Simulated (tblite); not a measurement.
```xyz
16
charge 0, multiplicity 1
C     2.1052   -0.8919   -0.0614
S     1.4841    0.0962   -1.4591
Si   -0.1637    1.0861   -0.4910
N     0.5344    2.2081    0.6158
N    -1.0850    0.0116    0.4964
Si   -2.0363   -1.3453   -0.0085
H     2.4163   -0.2303    0.7406
H     1.3206   -1.5606    0.2794
H     2.9521   -1.4630   -0.4265
H    -0.9910    1.5683   -1.5864
H     1.3086    2.7621    0.2852
H    -0.0833    2.7800    1.1689
H    -0.8930    0.0816    1.4819
H    -3.0209   -0.8610   -0.9734
H    -1.2111   -2.3878   -0.6289
H    -2.6448   -1.8450    1.2247
```

Work out the structure from the coordinates.

It has 16 atoms: 1 carbon, 10 hydrogen, 2 nitrogen, 1 sulfur and 2 silicon (CH10N2SSi2). As SMILES it reads `CS[Si@H](N)N[SiH3]`. It has no ring. Among its groups: Si–H bond, Si–N bond. The point group is C1. Coordination, clear cases only: 1 C tetrahedral; 1 S bent; 2 Si tetrahedral; 1 N trigonal planar.

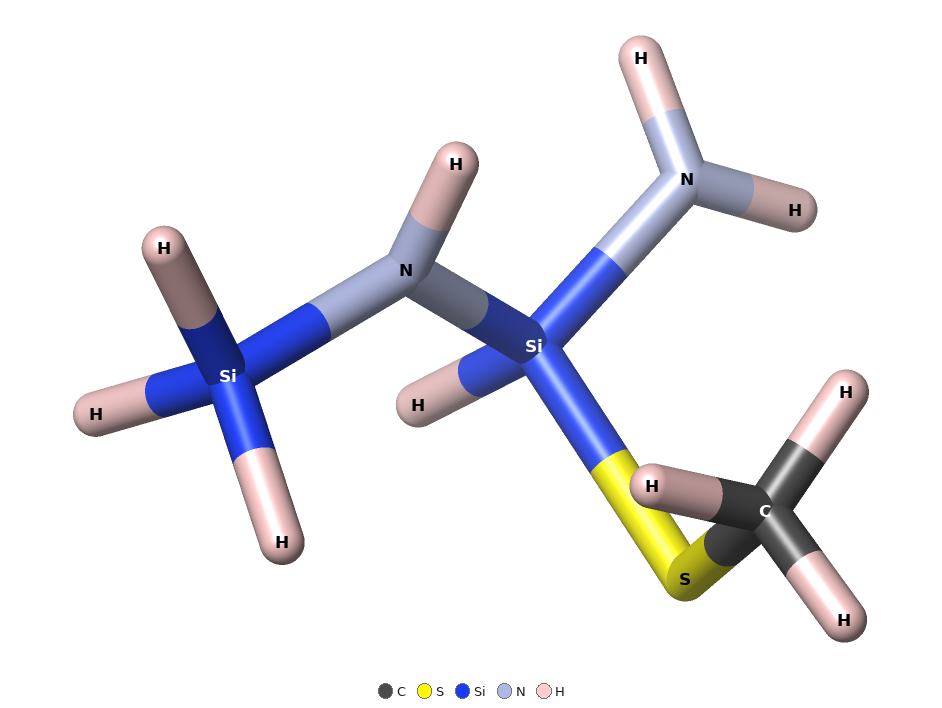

Simulated data, not a measurement (program: tblite).
